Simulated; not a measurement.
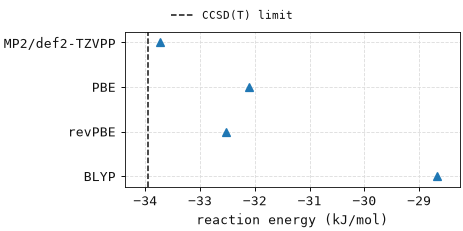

Electronic reaction energy of InBr₃ ([Br][In]([Br])[Br]) + MgNH₂Cl ([NH2][Mg][Cl]) → InNH₂Br₂ ([NH2][In]([Br])[Br]) + MgBrCl ([Cl][Mg][Br]) (SMILES in brackets) at several levels (functionals in def2-TZVPP unless a basis is named), isolated molecules at PBE0-D4 triple-zeta geometries, minima by their frequencies, no zero-point or thermal terms. The line is frozen-core CCSD(T) at the basis limit (MP2 extrapolated from triple and quadruple zeta, plus CCSD(T) less MP2 in a smaller set). The distance of MP2/def2-TZVPP to the limit includes basis error. Core potentials past Kr.

> What do zero-point energy and temperature add?

Zero-point change 4.2 kJ/mol; at 298.15 K and 1 bar the CCSD(T) limit plus thermal terms gives an enthalpy of reaction of −30.9 and a free energy of −32.1 kJ/mol (harmonic PBE0-D4 modes, ideal gas).

> Give the values.

```
         level  kJ/mol  less CCSD(T) limit
MP2/def2-TZVPP   −33.7                 0.2
           PBE   −32.1                 1.8
        revPBE   −32.5                 1.4
          BLYP   −28.7                 5.3
 CCSD(T) limit   −34.0                 0.0
```

Caveats: no scalar relativity up to krypton; outer-core shells are correlated without core-valence functions, which makes the correlated values less sure; spin-orbit coupling is left out, and with In it can shift these values.
